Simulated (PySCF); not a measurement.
# C4H11NSi: NMR shielding calculation

System: C4H11NSi, SMILES N[SiH2]C1CCC1.
Method: GIAO B97-2/pcSseg-1 NMR shielding, non-relativistic, gas phase (PySCF 2.14.0).

The geometry comes from this level: PBE0-D3(BJ)/def2-SVP. Figures and captions count atoms from 1; the log counts them from 0 in places.

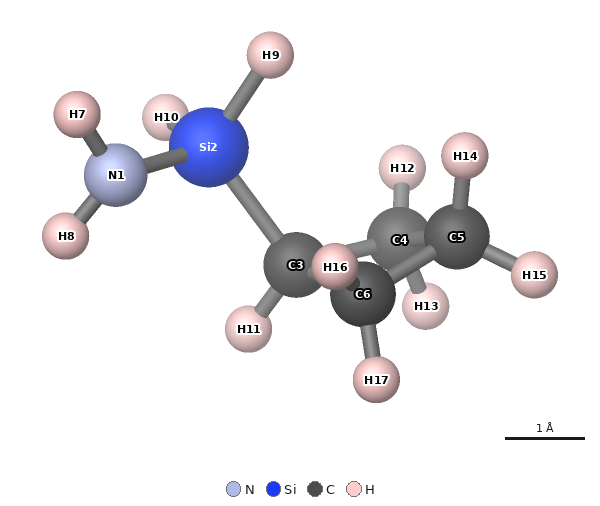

**Figure 1.** The input geometry (ball-and-stick view, seen at a tilt; atoms are numbered from 1 in the order of the input). Bond lengths as drawn: C–C 1.54 to 1.55 Å, C–H 1.10 Å, C–Si 1.88 Å, H–N 1.01 Å, H–Si 1.50 to 1.51 Å and N–Si 1.74 Å.

### The input
```
{"job": {"kind": "nmr", "xc": "B97-2", "basis": "pcSseg-1", "pop": false}, "charge": 0, "multiplicity": 1}
N      2.506254     0.838083     0.510822
Si     1.369423    -0.472336     0.600147
C      0.023405    -0.222173    -0.687813
C     -1.238877    -1.090187    -0.444844
C     -1.921974     0.140412     0.182059
C     -0.848913     1.038242    -0.463718
H      3.125272     1.001538     1.297412
H      3.004961     0.995025    -0.358921
H      0.798754    -0.438068     1.984398
H      1.943211    -1.849145     0.394259
H      0.479836    -0.318506    -1.688527
H     -1.137008    -1.991309     0.183190
H     -1.715900    -1.394159    -1.389842
H     -1.845383     0.135723     1.279927
H     -2.971725     0.328369    -0.088798
H     -0.421346     1.849574     0.146519
H     -1.192540     1.472395    -1.415830
```

The first line tells a small driver script what to run in PySCF; the rest is the geometry in Å.

Hardware: 1 CPU thread, shared host.

Launched with:
```bash
OMP_NUM_THREADS=1 python <driver script> task.json out
```

### The program's output
```
coarse grid: 13856 points
cycle   1  E = -503.0982660474  dE =  4.287e-01  |g| = 5.102e-01  |ddm| = 3.588e+00
cycle   2  E = -503.0487837596  dE =  4.948e-02  |g| = 6.932e-01  |ddm| = 1.075e+00
cycle   3  E = -503.1614299339  dE = -1.126e-01  |g| = 4.072e-02  |ddm| = 6.781e-01
cycle   4  E = -503.1617847027  dE = -3.548e-04  |g| = 1.569e-02  |ddm| = 5.770e-02
cycle   5  E = -503.1618322008  dE = -4.750e-05  |g| = 7.724e-03  |ddm| = 2.051e-02
cycle   6  E = -503.1618459706  dE = -1.377e-05  |g| = 7.444e-04  |ddm| = 7.122e-03
cycle   7  E = -503.1618460872  dE = -1.166e-07  |g| = 3.041e-04  |ddm| = 9.482e-04
final grid: 126848 points
cycle   8  E = -503.1861615765  dE = -5.633e-05  |g| = 2.757e-03  |ddm| = 2.767e-02
cycle   9  E = -503.1861618480  dE = -2.715e-07  |g| = 1.559e-03  |ddm| = 3.144e-03
cycle  10  E = -503.1861621743  dE = -3.263e-07  |g| = 7.236e-04  |ddm| = 1.796e-03
cycle  11  E = -503.1861623018  dE = -1.275e-07  |g| = 8.159e-05  |ddm| = 6.815e-04
cycle  12  E = -503.1861623027  dE = -9.135e-10  |g| = 4.980e-05  |ddm| = 1.153e-04
cycle  13  E = -503.1861623033  dE = -5.629e-10  |g| = 4.471e-06  |ddm| = 4.162e-05
```

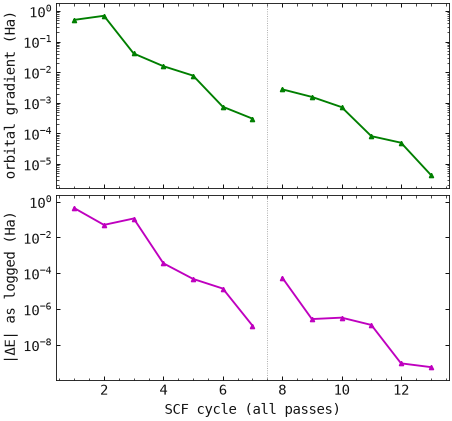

**Figure 2.** Convergence of the self-consistent field: orbital gradient and size of the energy change against the SCF cycle. The dotted line marks the change from a coarse to the final integration grid. The first 7 cycles use a coarse grid, the final grid takes over at cycle 8, and the field converges after 13 cycles in all.

```
converged SCF energy = -503.1861623033

GIAO shielding tensors (ppm)
atom      isotropic    diamagn.    paramagn.     s11        s22        s33       span
  0 N      257.247     315.875     -58.628    222.445    262.023    287.273     64.828
  1 Si     384.823     879.974    -495.151    341.836    370.392    442.241    100.404
  2 C      164.552     252.197     -87.645    147.453    165.197    181.006     33.553
  3 C      160.365     249.265     -88.899    147.304    158.283    175.509     28.205
  4 C      160.566     250.681     -90.115    143.706    162.013    175.979     32.273
  5 C      158.933     248.029     -89.096    144.845    156.454    175.500     30.654
  6 H       31.248      28.896       2.353     23.788     26.836     43.121     19.333
  7 H       31.740      30.620       1.120     24.161     28.502     42.556     18.394
  8 H       26.927      30.220      -3.293     23.798     26.201     30.782      6.983
  9 H       26.681      29.333      -2.652     22.800     25.463     31.779      8.979
 10 H       29.879      32.480      -2.601     25.739     28.505     35.393      9.654
 11 H       29.835      30.631      -0.796     26.054     27.530     35.922      9.868
 12 H       29.120      30.525      -1.405     26.201     26.734     34.423      8.222
 13 H       29.258      30.956      -1.699     26.091     27.836     33.846      7.754
 14 H       29.557      29.415       0.143     25.995     26.152     36.525     10.531
 15 H       29.275      30.800      -1.525     25.103     28.001     34.722      9.619
 16 H       29.087      30.793      -1.706     26.285     26.786     34.191      7.906
```

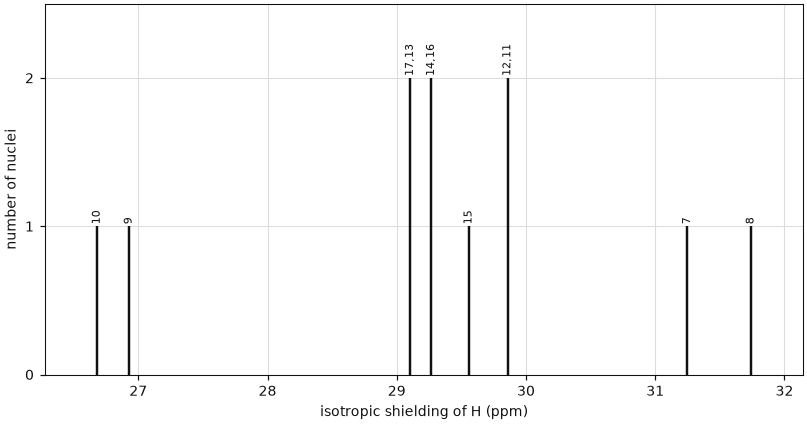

**Figure 3.** Isotropic shieldings of the hydrogen nuclei in this fixed geometry, labelled by atom number; shielding grows to the right, so chemical shift grows to the left. The least shielded is H10 (26.7 ppm), the most shielded H8 (31.7 ppm).

### Key numbers

```json
{"quantity": "outcome", "value": "converged"}
{"quantity": "total energy", "value": "−503.186162 hartree"}
{"quantity": "HOMO", "value": "−6.92 eV"}
{"quantity": "LUMO", "value": "0.95 eV"}
{"quantity": "dipole moment", "value": "1.06 D"}
{"quantity": "isotropic shielding, N", "value": "257.2 ppm"}
{"quantity": "isotropic shielding, Si", "value": "384.8 ppm"}
{"quantity": "isotropic shielding, C", "value": "158.9 to 164.6 ppm"}
{"quantity": "isotropic shielding, H", "value": "26.7 to 31.7 ppm"}
{"quantity": "wall time", "value": "17 s"}
{"quantity": "peak memory", "value": "0.76 GiB"}
```

Hardware used: one thread of Arm Neoverse V1. The machine was shared with other jobs.
